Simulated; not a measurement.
**What do other settings change for random alloy of the diamond Si-Ge line, x = 0.75 (64 atoms)?**

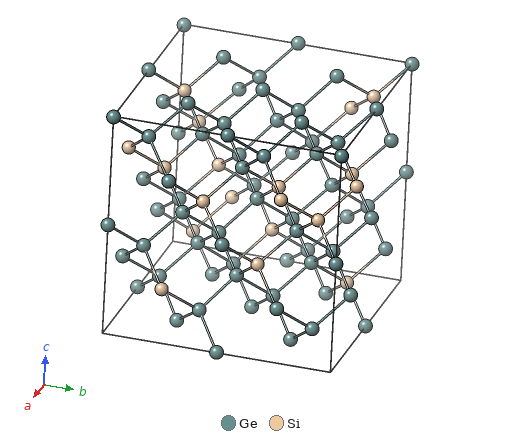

The cell (germanium teal, silicon light orange). Bonds to atoms that aren't drawn are left out. Some periodic images of atoms are drawn too.

The cell holds 64 atoms: 48 Ge and 16 Si. Its edges and angles: a = 11.374 Å, b = 11.374 Å, c = 11.374 Å, α = 90.0°, β = 90.0°, γ = 90.0°. It derives from Si and Ge. Diamond Si-Ge: 64 atoms, 48 of 64 Si sites given to Ge at random, cell and internal coordinates interpolated linearly between the end members (Vegard's rule); not relaxed, displaced by a Gaussian of 0.02 Å. Lattice constants are starting values near those of PBE.

Geometry: as built.

Reference run: Kohn-Sham DFT, PBE, PAW (set soft_2), plane waves, cutoff 420 eV, Γ point, fixed occupations.

```
r.m.s. force component                           : 0.3563 eV/Å
pressure                                         : -0.1662 GPa
gap (highest filled to lowest empty level) : 0.1754 eV
SCF cycles                                       : 9
time                                             : 30 s on 4 threads of Arm Neoverse V1, shared host
```

Variants, in no order:
A. cutoff 350 eV
B. functional LDA
C. functional BLYP

**Question.** Rank the variants by how far their forces lie from the reference's, least first.

A, C, B.

| variant | Δ force, r.m.s. (meV/Å) | share of r.m.s. force (%) |
| --- | --- | --- |
| A. cutoff 350 eV | 0.555 | 0.156 |
| C. functional BLYP | 18.7 | 5.24 |
| B. functional LDA | 53.3 | 15.0 |

[Logs are printed without paths, hosts, clocks, repeated set-up lines and the standing remarks that a program may print on its own settings, such as how far it seeks lower states.]

[Hosts, paths, dates, database ids (printed as entryN), source tags and the programs' standing remarks are cut or masked in the printed files.]
